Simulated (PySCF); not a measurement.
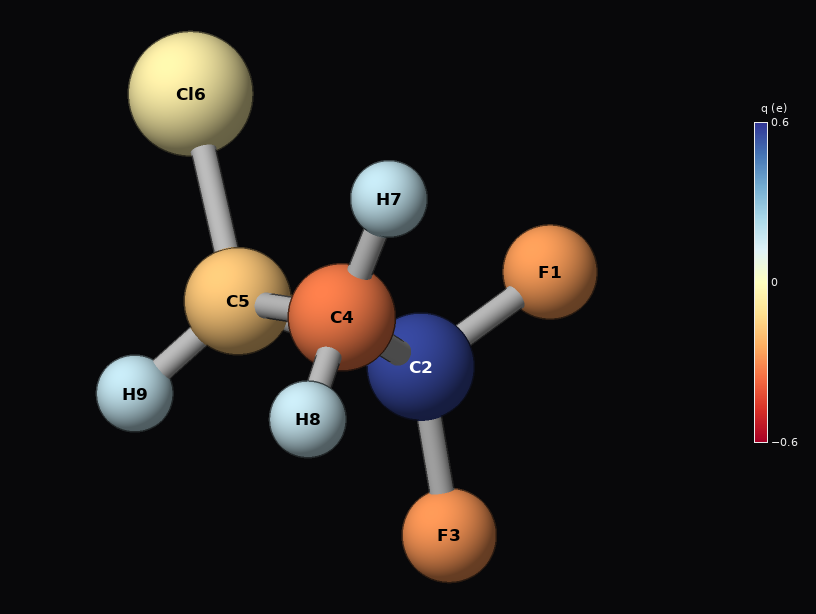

Atoms are coloured by their IAO charges. Computed geometry: GFN2-xTB optimisation. No frequency run is at hand to confirm it as a minimum. Method: PBE0/pcSseg-1, gas phase (PySCF 2.14.0).

List the IAO charges.

| atom | value (e) |
| --- | --- |
| F1 | −0.27 |
| C2 | 0.56 |
| F3 | −0.28 |
| C4 | −0.33 |
| C5 | −0.18 |
| Cl6 | −0.05 |
| H7 | 0.18 |
| H8 | 0.18 |
| H9 | 0.18 |

The PBE0/pcSseg-1 NMR shielding run behind this (9 atoms in its input) needed 9.9 s (wall time) on one thread (processor not recorded).
